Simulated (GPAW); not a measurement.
# Electron transmission: K chain with one Ag atom in line

The transmission of a K chain with one Ag atom in line, at zero bias (PBE in GPAW, DZP basis). The grey steps count the channels that the perfect lead has open at each energy, the most that could pass. The atoms stand where they were built, without relaxation. Both spins are treated alike.

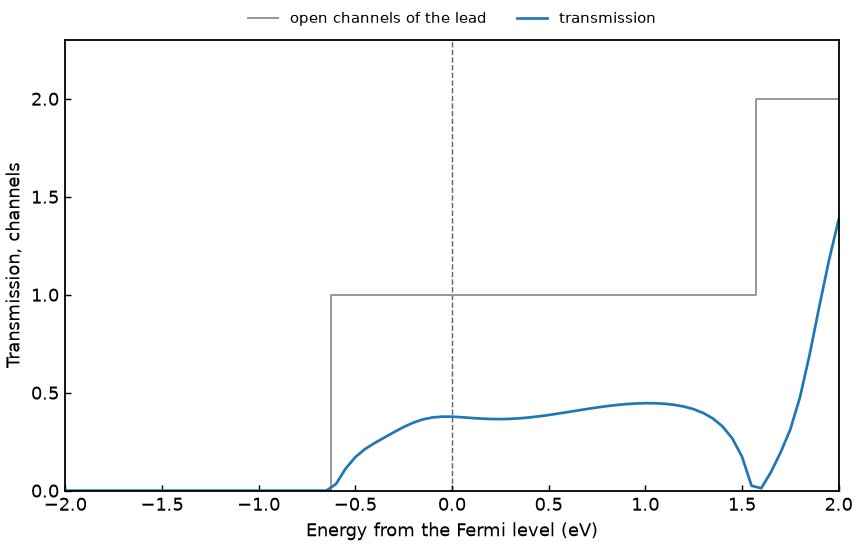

At the Fermi level the lead offers one channel for each spin, of which 0.377 gets through. That makes a conductance of 0.377 G₀ (G₀ = 2e²/h). The leads are straight, evenly spaced chains, which a free chain of such atoms needn't be.

Values given without a source come from calculations.

Run time: 76 s on 1 thread of Arm Neoverse V2, shared host (GPAW, transmission, PBE, LCAO, K10Ag, 11 atoms, k-mesh 1×1×2, basis dzp, transverse mesh 1×1).
